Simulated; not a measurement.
Run report: GdNi, single-point calculation

GdNi (Cmcm, 4 atoms in the cell), computed with DFT PBE+U, scalar-relativistic, plane waves, PAW, Ueff = 6 eV on Gd f, spin-polarised.

It belongs to a series of runs on one base structure; here: coarse mesh, to find the state of the open shells. Figures and captions count atoms from 1; the log counts them from 0 in places.

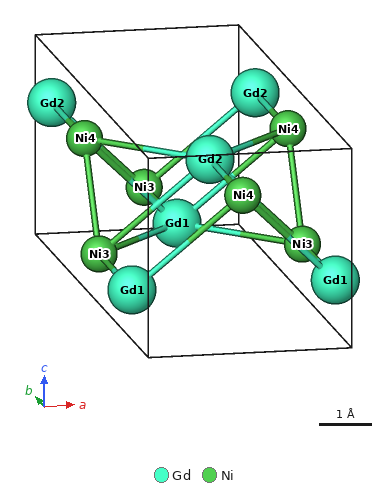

The structure (ball-and-stick view of the cell 2 times as large as that of the calculation, set on its symmetry axes, seen slightly off an axis; atoms are numbered from 1 in the order of the input). An atom can appear more than once, as a periodic image.

Input file
```yaml
crystal:
  lattice:
    - [1.9996976356, -5.284272511, 0.0]
    - [1.9996976356, 5.284272511, 0.0]
    - [0.0, 0.0, 3.9408452632]
  atoms:
    - { symbol: Gd, position: [0.85475, 0.14525, 0.25], spin: 7.0 }
    - { symbol: Gd, position: [0.14525, 0.85475, 0.75], spin: 7.0 }
    - { symbol: Ni, position: [0.564, 0.436, 0.25], spin: 0.8 }
    - { symbol: Ni, position: [0.436, 0.564, 0.75], spin: 0.8 }
basis:
  ecutwfc: 420
  ecutrho_ratio: 4
kpoints:
  mp_grid: { grid: [4, 4, 4] }
hamiltonian:
  xc: pbe
  hubbard: { sites: [{ species: Gd, l: f, u_eff: 6.0 }] }
scf:
  occupations: { method: gaussian, width: 0.05 }
output:
  forces: true
  stress: true
  eigenvalues: true
  populations: true
  hubbard: { sites: [{ species: Gd, l: f }] }
magnetization:
  spin_polarized: true
```

Launched with:
```bash
dft run input.yaml --threads 2 --pin off --max-ram 2662MiB --backend cpu --events-out ev --progress --plain --runs-dir out
```

Output
```
Gd: projections on atomic orbitals take those of the free atom [Kr 4d10] 4f7 5s2 5p6 5d1 6s2, of charge +0.00 (hamiltonian.pseudopotentials.projection_atoms); the dataset's partial waves leave at most 2.5e-4 of an orbital's norm unspanned inside its sphere
Ni: projections on atomic orbitals take those of the free atom [Ne] 3s2 3p6 3d8 4s2, of charge +0.00 (hamiltonian.pseudopotentials.projection_atoms); the dataset's partial waves leave at most 1.6e-6 of an orbital's norm unspanned inside its sphere
Engine: dft, aarch64-unknown-linux-gnu
Pseudopotentials: kind: paw
Pseudopotential: Gd, paw, valence charge 18, recommended cutoff 420 eV (normal), Gd.paw
Pseudopotential: Ni, paw, valence charge 18, recommended cutoff 420 eV (normal), Ni.paw
Functional definition: PBE
  parameter kappa = 0.804
  parameter beta = 0.06672455060314922
  exchange = pbe_x(kappa = kappa, mu = beta*pi^2/3)
  correlation = pbe_c(beta = beta)
Crystal: 4 atoms, lattice volume = 83.285 Å³
Basis set: ecut = 420 eV, 1627 PW (Γ), exchange–correlation on 80×80×54 points (8 copies of the dense FFT grid, shifted against one another)
Bands: 53, of which v1, the nominal top of the filled ones, is band 36 counted from 1 (35 counted from 0)
Symmetry: 8 space group operations
Space group: Cmcm (ITA 63), of the structure as read, at distance tolerance 4.4e-5 Å
Magnetic group: BNS 63.457 (UNI 555), of the structure as read, at distance tolerance 4.4e-5 Å
k-points: 21 of 64
Non-local potential: Gd, projectors of the file, l = 0: 3, l = 1: 2, l = 2: 2, l = 3: 3
Non-local potential: Ni, projectors of the file, l = 0: 3, l = 1: 2, l = 2: 3, l = 3: 1
PAW form: soft (Blöchl's): semilocal exchange-correlation on the pseudo side does not see the compensation charge
PAW one-centre angular grid: Gd, 590 points (default); XC on 64 Gauss nodes
PAW one-centre angular grid: Ni, 590 points (default); XC on 64 Gauss nodes
Initial density: superposition of atomic densities (chi_scale 0.1, normalization cell)
Starting moments: Σ|m| = 1.6 μB on 2 of 4 sites
Initial wavefunctions: pseudopotential atomic-orbital guess
Functional: x = pbe(κ = 0.804, μ = 0.2195149727645171), c = pbe(β = 0.06672455060314922)
SCF iter   1: F=—  HF=-30348.048319 eV  |F-HF|=—  |Δ(HF+E_count)|=         —  Δρ=1.47e-1 (↑4.03e-2 ↓1.47e-1)  dr2=3.32e1  dr2_m=2.55e0  M=14.435 μB ∫|m|=14.458 μB  β_m=0.30  ethr=3.10e-3  ⟨swp⟩=5.8  Hψ=7469  notcnv=0  defer=52
preconditioner: auto → Kerker (q_TF=auto, 2.663 Å⁻¹)  [metal: Δε(μ)=0.023 eV  Ē_g=12.117 eV  σ=0.050 eV  W_gap=0.24  n_scr=26 (ndim 8)  ℏωp=29.3 eV  f_vac=0.000  D(μ)=1.39/eV (n_scr^D=8)]
spin=Collinear: Kerker preconditioning applied to the charge; magnetization (m = ρ↑ − ρ↓) channel mixes plain (no charge-response kernel on spin).
SCF iter   2: F=—  HF=-30346.009631 eV  |F-HF|=—  |Δ(HF+E_count)|=    2.04e0  Δρ=6.88e-2 (↑6.88e-2 ↓4.69e-2)  dr2=4.25e0  dr2_m=9.63e-1  M=14.784 μB ∫|m|=14.787 μB  β_m=0.29  ethr=3.10e-3  ⟨swp⟩=2.7  Hψ=5203  notcnv=0  defer=1
SCF iter   3: F=—  HF=-30345.749662 eV  |F-HF|=—  |Δ(HF+E_count)|=   2.60e-1  Δρ=6.77e-2 (↑1.28e-2 ↓6.77e-2)  dr2=7.69e0  dr2_m=8.81e-1  M=14.554 μB ∫|m|=14.562 μB  β_m=0.09  ethr=3.10e-3  ⟨swp⟩=2.0  Hψ=4483  notcnv=0
SCF iter   4: F=—  HF=-30345.426995 eV  |F-HF|=—  |Δ(HF+E_count)|=   3.23e-1  Δρ=4.11e-2 (↑4.11e-2 ↓2.80e-2)  dr2=1.57e0  dr2_m=4.78e-1  M=14.690 μB ∫|m|=14.695 μB  β_m=0.31  ethr=3.10e-3  ⟨swp⟩=2.7  Hψ=3727  notcnv=0
SCF iter   5: F=—  HF=-30345.049347 eV  |F-HF|=—  |Δ(HF+E_count)|=   3.78e-1  Δρ=1.59e-2 (↑1.59e-2 ↓7.54e-3)  dr2=3.24e-1  dr2_m=2.04e-2  M=14.892 μB ∫|m|=14.976 μB  β_m=0.57  ethr=2.17e-3  ⟨swp⟩=3.5  Hψ=5179  notcnv=0
SCF iter   6: F=—  HF=-30345.071533 eV  |F-HF|=—  |Δ(HF+E_count)|=   2.22e-2  Δρ=4.76e-3 (↑4.76e-3 ↓4.63e-3)  dr2=2.69e-2  dr2_m=1.40e-2  M=14.977 μB ∫|m|=15.100 μB  β_m=0.79  ethr=4.49e-4  ⟨swp⟩=2.6  Hψ=3457  notcnv=0
SCF iter   7: F=—  HF=-30345.074608 eV  |F-HF|=—  |Δ(HF+E_count)|=   3.08e-3  Δρ=2.32e-3 (↑1.47e-3 ↓2.32e-3)  dr2=1.13e-3  dr2_m=2.39e-3  M=15.081 μB ∫|m|=15.308 μB  β_m=0.89  ethr=3.74e-5  ⟨swp⟩=2.5  Hψ=4283  notcnv=0
SCF iter   8: F=—  HF=-30345.076395 eV  |F-HF|=—  |Δ(HF+E_count)|=   1.79e-3  Δρ=1.49e-3 (↑1.49e-3 ↓4.85e-4)  dr2=1.63e-3  dr2_m=7.10e-4  M=15.106 μB ∫|m|=15.388 μB  β_m=0.95  ethr=1.57e-6  ⟨swp⟩=2.0  Hψ=4425  notcnv=0
SCF iter   9: F=—  HF=-30345.077264 eV  |F-HF|=—  |Δ(HF+E_count)|=   8.69e-4  Δρ=2.50e-3 (↑2.50e-3 ↓2.06e-3)  dr2=1.74e-2  dr2_m=4.33e-5  M=15.111 μB ∫|m|=15.439 μB  β_m=0.97  ethr=1.57e-6  ⟨swp⟩=2.1  Hψ=3576  notcnv=0  recentre
SCF iter  10: F=—  HF=-30345.076180 eV  |F-HF|=—  |Δ(HF+E_count)|=   1.08e-3  Δρ=3.85e-4 (↑3.85e-4 ↓3.44e-4)  dr2=3.25e-5  dr2_m=9.52e-5  M=15.107 μB ∫|m|=15.446 μB  β_m=0.87  ethr=1.57e-6  ⟨swp⟩=2.0  Hψ=2767  notcnv=0
SCF iter  11: F=—  HF=-30345.076198 eV  |F-HF|=—  |Δ(HF+E_count)|=   1.73e-5  Δρ=2.38e-4 (↑2.38e-4 ↓8.66e-5)  dr2=6.84e-5  dr2_m=5.68e-6  M=15.106 μB ∫|m|=15.430 μB  β_m=0.94  ethr=4.52e-8  ⟨swp⟩=2.3  Hψ=3646  notcnv=0
Initial density: handed on by an earlier stage of this run
Starting moments: Σ|m| = 1.6 μB on 2 of 4 sites; this step starts from the density that it was given
iter 1 solved again at ethr=8.19e-8 eV; its pass at ethr=1.39e-6 eV (dr2=5.89e-5 eV) is discarded
SCF iter   1: F=—  HF=-30345.076200 eV  |F-HF|=—  |Δ(HF+E_count)|=         —  Δρ=2.34e-4 (↑2.34e-4 ↓7.13e-5)  dr2=5.89e-5  dr2_m=6.41e-6  M=15.105 μB ∫|m|=15.430 μB  ethr=8.19e-8  ⟨swp⟩=2.1  Hψ=15633  notcnv=0
iteration 1: the SCF starts in the orbital order of the open f shells that the search before it chose, by its bands or by converging an SCF in each of two, with that order's moments; no other order was found more than 0.2 meV higher (one found slightly lower counts as degenerate)
preconditioner: auto → Resta (q_TF=auto, 2.663 Å⁻¹)  ε∞=7.7  [insulator: Δε(μ)=0.061 eV  Ē_g=11.319 eV  σ=0.050 eV  W_gap=0.56  n_scr=26 (ndim 8)  ℏωp=29.3 eV  f_vac=0.000  D(μ)=3.31/eV (n_scr^D=26)  ε∞_Penn≈7.7]
spin=Collinear: Resta preconditioning applied to the charge; magnetization (m = ρ↑ − ρ↓) channel mixes plain (no charge-response kernel on spin).
SCF iter   2: F=—  HF=-30345.076829 eV  |F-HF|=—  |Δ(HF+E_count)|=         —  Δρ=1.86e-3 (↑1.86e-3 ↓1.70e-3)  dr2=9.50e-3  dr2_m=6.75e-6  M=15.109 μB ∫|m|=15.437 μB  β_m=0.30  ethr=8.18e-8  ⟨swp⟩=3.0  Hψ=4112  notcnv=0
Mixer restart at iter 2: flushing history
SCF iter   3: F=—  HF=-30345.077269 eV  |F-HF|=—  |Δ(HF+E_count)|=   4.40e-4  Δρ=2.56e-3 (↑2.56e-3 ↓2.25e-3)  dr2=1.46e-2  dr2_m=2.12e-5  M=15.105 μB ∫|m|=15.423 μB  β_m=0.16  ethr=8.18e-8  ⟨swp⟩=3.5  Hψ=5097  notcnv=0
SCF iter   4: F=—  HF=-30345.076278 eV  |F-HF|=—  |Δ(HF+E_count)|=   9.92e-4  Δρ=7.07e-4 (↑7.07e-4 ↓6.02e-4)  dr2=9.35e-4  dr2_m=2.43e-6  M=15.106 μB ∫|m|=15.429 μB  β_m=0.61  ethr=8.18e-8  ⟨swp⟩=3.0  Hψ=4082  notcnv=0
SCF iter   5: F=—  HF=-30345.076199 eV  |F-HF|=—  |Δ(HF+E_count)|=   7.89e-5  Δρ=6.16e-5 (↑6.16e-5 ↓3.93e-5)  dr2=4.52e-6  dr2_m=1.15e-7  M=15.107 μB ∫|m|=15.430 μB  β_m=0.80  ethr=8.18e-8  ⟨swp⟩=2.0  Hψ=3732  notcnv=0
SCF iter   6: F=—  HF=-30345.076199 eV  |F-HF|=—  |Δ(HF+E_count)|=   5.99e-7  Δρ=6.77e-5 (↑6.77e-5 ↓5.06e-5)  dr2=8.92e-6  dr2_m=6.19e-8  M=15.107 μB ∫|m|=15.430 μB  β_m=0.80  ethr=6.28e-9  ⟨swp⟩=1.1  Hψ=2260  notcnv=0
SCF iter   7: F=—  HF=-30345.076199 eV  |F-HF|=—  |Δ(HF+E_count)|=   5.78e-7  Δρ=8.80e-6 (↑4.71e-6 ↓8.80e-6)  dr2=1.31e-7  dr2_m=4.01e-9  M=15.107 μB ∫|m|=15.430 μB  β_m=0.77  ethr=6.28e-9  ⟨swp⟩=2.0  Hψ=2567  notcnv=0
SCF iter   8: F=—  HF=-30345.076199 eV  |F-HF|=—  |Δ(HF+E_count)|=   1.04e-9  Δρ=8.19e-6 (↑5.33e-6 ↓8.19e-6)  dr2=1.20e-7  dr2_m=1.68e-9  M=15.107 μB ∫|m|=15.430 μB  β_m=0.86  ethr=1.82e-10  ⟨swp⟩=2.0  Hψ=3115  notcnv=0
SCF iter   9: F=-30345.076199 eV  HF=-30345.076199 eV  |F-HF|=1.67e-8  |Δ(HF+E_count)|=   5.30e-9  Δρ=3.48e-6 (↑3.48e-6 ↓2.02e-6)  dr2=2.00e-8  dr2_m=4.25e-10  M=15.107 μB ∫|m|=15.430 μB  ethr=1.39e-10  ⟨swp⟩=3.0  Hψ=7367  notcnv=0
SCF 1 converged in 9 iterations: F = -30345.076199 eV  dr2 = 2.00e-8
  greatest PAW one-centre occupation: 1.001 electrons in one spin orbital (limit 2), on the Ni atom at site 3 (counted from 0), in its partial waves of l = 1
SCF converged after 20 iterations (11 of them in the search for the orbital order of the open f shells)
Magnetization: 15.1069 μB (43.5535 up, 28.4465 down)
Absolute magnetization: 15.4298 μB (∫|ρ↑−ρ↓|, with the PAW one-centre terms)
Spin contamination: 0.0847 ħ² per cell (⟨S²⟩ above its minimum at these occupations)
Per-site moments (μB) at R_I (Å): [(7.188032698021013, 1.211002761632015), (7.1880326980210105, 1.211002761632015), (-0.0693037251356882, 0.9859148857412827), (-0.06930372513568724, 0.9859148857412827)]
Free energy (F): -30345.076199 eV
Harris-Foulkes:  -30345.076199 eV  (|F-HF|=1.67e-8)
Internal energy: -30345.072104 eV  (E = F + TS)
E sigma→0 (E₀):  -30345.074152 eV
Entropy (-TS):   -0.004094 eV (-1.024 meV/atom)
Fermi energy:    14.597895 eV
--- Per-component energies (eV) ---
  E_band       = -717.999659
  E_kinetic    = 1379.583912
  E_local      = -12693.069790  (includes V_loc(G=0)·N_el)
  E_nonlocal   = 1844.851146
  E_hartree    = 5391.566213
  E_xc         = -638.295423
  E_vxc        = -727.165052  (∫ρ·V_xc dr)
  E_hubbard    = 0.129706  (on-site DFT+U / exact-exchange correction)
  E_vhub       = -41.828931  (the Hubbard potential's part of the band-sum identity)
  E_paw        = -16159.443560  (= ΣΔE_a)
  E_vpaw       = -1263.487153  (= ΣTr[D̂ρ^β])
  E_aug_tail   = 0.001076  (compensation charges beyond the density's cutoff)
  E_ewald      = -9470.395385
  E_smearing   = -0.004094  (= −TS)
  E_closure    = -0.000000  (closes the sum)
  Σ components = -30345.076199   (vs F -30345.076199, Δ=0.00e0)
--- Forces (eV/Å), atoms counted from 1 ---
  atom   1  Gd    -0.00000000    -0.32394507     0.00000000
  atom   2  Gd     0.00000000     0.32394507     0.00000000
  atom   3  Ni     0.00000000    -0.21932619     0.00000000
  atom   4  Ni    -0.00000000     0.21932619     0.00000000
  max |Σ_I F_I| component: 1.11e-16 eV/Å
--- Stress (GPa, compression-positive) ---
       -0.143338      -0.000000       0.000000
       -0.000000       0.379539      -0.000000
        0.000000      -0.000000       1.353158
  P = ⅓ Tr σ = 0.5298 GPa (5.298 kbar)
--- Band table (eV; the first three rows and the last of 42) ---
  k-point 0 ↑: bands = ["-88.3469", "-88.3275", "-48.8318", "-48.7622", "-48.7243", "-48.7165", "-48.7157", "-48.7067", "-30.6966", "-30.6325", "-8.3302", "-8.1132", "-8.0483", "-7.8909", "-7.8583", "-7.8482", "6.5510", "6.5857", "6.5953", "6.5992", "6.5998", "6.6014", "6.6053", "6.6316", "6.6326", "6.6394", "6.6422", "6.6498", "6.6518", "6.6648", "8.0582", "11.3802", "11.5292", "11.8332", "12.1124", "12.2206", "12.7199", "13.1883", "13.2054", "13.2315", "13.2896", "13.5737", "15.0849", "15.1838", "15.6030", "15.8517", "16.2268", "16.3657", "17.7235", "18.3362", "18.5565", "19.1741", "19.4342"]
  k-point 1 ↑: bands = ["-88.3441", "-88.3304", "-48.8252", "-48.7786", "-48.7217", "-48.7128", "-48.7097", "-48.7093", "-30.6839", "-30.6387", "-8.2598", "-8.1706", "-8.0194", "-7.9788", "-7.9080", "-7.9030", "6.5713", "6.5756", "6.5822", "6.5839", "6.5950", "6.6123", "6.6150", "6.6304", "6.6327", "6.6420", "6.6465", "6.6474", "6.6650", "6.6690", "8.8606", "11.3555", "11.6323", "12.1262", "12.2649", "12.4634", "12.5033", "12.6919", "13.1157", "13.5350", "13.6105", "13.6662", "14.4689", "14.8035", "15.3147", "15.3667", "15.9408", "16.2215", "17.8635", "18.5565", "18.8644", "18.9928", "20.0002"]
  k-point 2 ↑: bands = ["-88.3373", "-88.3373", "-48.8058", "-48.8058", "-48.7155", "-48.7155", "-48.7075", "-48.7075", "-30.6580", "-30.6580", "-8.1934", "-8.1934", "-8.0420", "-8.0420", "-7.9578", "-7.9578", "6.5666", "6.5666", "6.5887", "6.5887", "6.5905", "6.5905", "6.6259", "6.6259", "6.6449", "6.6449", "6.6487", "6.6487", "6.6786", "6.6786", "10.7392", "10.7392", "11.6266", "11.6266", "12.4038", "12.4038", "12.5874", "12.5874", "13.1529", "13.1529", "13.5636", "13.5636", "15.0850", "15.0850", "15.0888", "15.0888", "15.3709", "15.3709", "19.0110", "19.0110", "19.3855", "19.3855", "20.7724"]
  k-point 20 ↓: bands = ["-88.4384", "-88.4384", "-48.9169", "-48.9169", "-48.8215", "-48.8215", "-48.7867", "-48.7867", "-27.4713", "-27.4713", "-6.0715", "-6.0715", "-5.5793", "-5.5793", "-5.4684", "-5.4684", "11.5495", "11.5495", "12.0410", "12.0410", "12.2780", "12.2780", "12.5408", "12.5408", "13.1879", "13.1879", "13.2414", "13.2414", "14.7423", "14.7423", "16.5449", "16.5449", "17.0462", "17.0462", "17.6593", "17.6593", "17.6921", "17.6921", "17.8609", "17.8609", "18.0000", "18.0000", "18.0096", "18.0096", "18.1231", "18.1231", "18.1361", "18.1361", "18.9637", "18.9637", "19.6137", "19.6137", "20.6039"]
Occupation matrices written to [file]
--- Löwdin populations: 4 sites ---
  site symbol       q [e]    m [muB]
     0     Gd     18.0499     7.5911
     1     Gd     18.0499     7.5911
     2     Ni     17.7673    -0.0753
     3     Ni     17.7673    -0.0753
  spilling = 0.005078 (of n_electrons = 72.000000)
--- Occupation matrices: 2 shells (run DFT+U table (all-electron-ortho-atomic); ε = 9.01e-6) ---
  Gd0 f_4F: site group C2v (mm2)
  Gd0 f_4F up     Tr n = 6.9965  λ = 0.999 0.999 1.000 1.000 1.000 1.000 1.000  [xyz 1.00 A2(1.00) | xz2 0.61 B2(1.00) | 2× y(3x2-y2) 0.50 A1(0.50) | yz2 1.00 A1(1.00) | z3 0.99 B1(1.00) | x(x2-3y2) 0.61 B2(1.00)]
  Gd0 f_4F dn     Tr n = 0.0182  λ = 0.002 0.002 0.002 0.003 0.003 0.003 0.004  [yz2 0.71 A1(1.00) | z3 0.91 B1(1.00) | x(x2-3y2) 0.63 B2(1.00) | xyz 1.00 A2(1.00) | y(3x2-y2) 0.71 A1(1.00) | z(x2-y2) 0.91 B1(1.00) | xz2 0.63 B2(1.00)]
  Gd1 f_4F: site group C2v (mm2)
  Gd1 f_4F up     Tr n = 6.9965  λ = 0.999 0.999 1.000 1.000 1.000 1.000 1.000  [xyz 1.00 A2(1.00) | xz2 0.61 B2(1.00) | 2× y(3x2-y2) 0.50 A1(0.50) | yz2 1.00 A1(1.00) | z3 0.99 B1(1.00) | x(x2-3y2) 0.61 B2(1.00)]
  Gd1 f_4F dn     Tr n = 0.0182  λ = 0.002 0.002 0.002 0.003 0.003 0.003 0.004  [yz2 0.71 A1(1.00) | z3 0.91 B1(1.00) | x(x2-3y2) 0.63 B2(1.00) | xyz 1.00 A2(1.00) | y(3x2-y2) 0.71 A1(1.00) | z(x2-y2) 0.91 B1(1.00) | xz2 0.63 B2(1.00)]
  Tr n, λ and their labels are of the run-group-symmetrised matrices; stabiliser: 8 of 16 elements of G0×{1,Θ} (closed), max defect 2.7e-15 at τ = 1.9e-6
```

File populations.tsv
```
# site	symbol	l	j	q_up	q_dn
# orbitals = lowdin
# n_electrons = 72.000000
# spilling = 0.005078
# projection_atom_Gd: [Kr 4d10] 4f7 5s2 5p6 5d1 6s2
# projection_atom_Ni: [Ne] 3s2 3p6 3d8 4s2
0	Gd	0_5S	-	0.983439	0.985385
0	Gd	0_6S	-	0.421180	0.361941
0	Gd	1_5P	-	2.990251	2.977726
0	Gd	2_5D	-	1.428086	0.883747
0	Gd	3_4F	-	6.997533	0.020590
1	Gd	0_5S	-	0.983439	0.985385
1	Gd	0_6S	-	0.421180	0.361941
1	Gd	1_5P	-	2.990251	2.977726
1	Gd	2_5D	-	1.428086	0.883747
1	Gd	3_4F	-	6.997533	0.020590
2	Ni	0_3S	-	0.995098	0.994776
2	Ni	0_4S	-	0.436400	0.426267
2	Ni	1_3P	-	2.996951	2.995812
2	Ni	2_3D	-	4.417559	4.504460
3	Ni	0_3S	-	0.995098	0.994776
3	Ni	0_4S	-	0.436400	0.426267
3	Ni	1_3P	-	2.996951	2.995812
3	Ni	2_3D	-	4.417559	4.504460
```

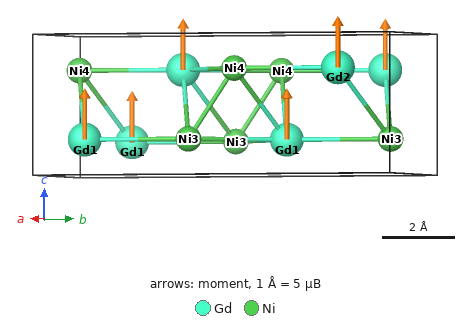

Magnetic moments of the sites as orange arrows (ball-and-stick view of the cell 2 times as large as that of the calculation, set on its symmetry axes, seen at an oblique angle; atoms are numbered from 1 in the order of the input); small moments hardly show. The run is collinear, so the axis drawn is arbitrary. Site moments: Gd1, Gd2 (7.19 μB); Ni3, Ni4 (−0.07 μB). They are counted near the atoms and needn't add up to the moment of the cell.

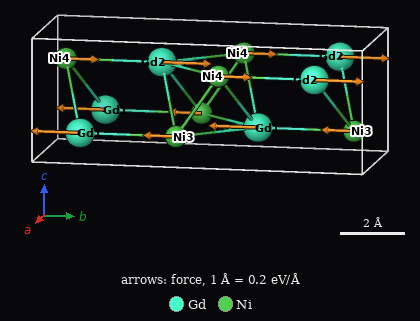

Forces on the atoms as orange arrows (ball-and-stick view of the cell 2 times as large as that of the calculation, set on its symmetry axes, seen slightly off an axis; atoms are numbered from 1 in the order of the input). The largest act on Gd1, Gd2 (0.32 eV/Å); Ni3, Ni4 (0.22 eV/Å). The geometry is not a stationary point of this energy.

Key numbers

```csv
quantity,value
outcome,converged
space group (tolerance 0.01 Å),Cmcm (63)
electrons treated,72
free energy,−30345.0762 eV
Fermi energy,14.598 eV
gap on the k-point mesh,none (metallic)
net moment of the cell,15.11 μB
integrated absolute moment,15.43 μB
pressure,0.53 GPa
largest force (length of the vector),0.324 eV/Å
hardware,"2 threads of Arm Neoverse V1, 24 GiB of memory available, shared host"
wall time,25 s (CPU time 48 s)
peak memory,0.52 GiB
```

Remarks

DFT+U on an f shell has many self-consistent states, and spin–orbit coupling is left out here.
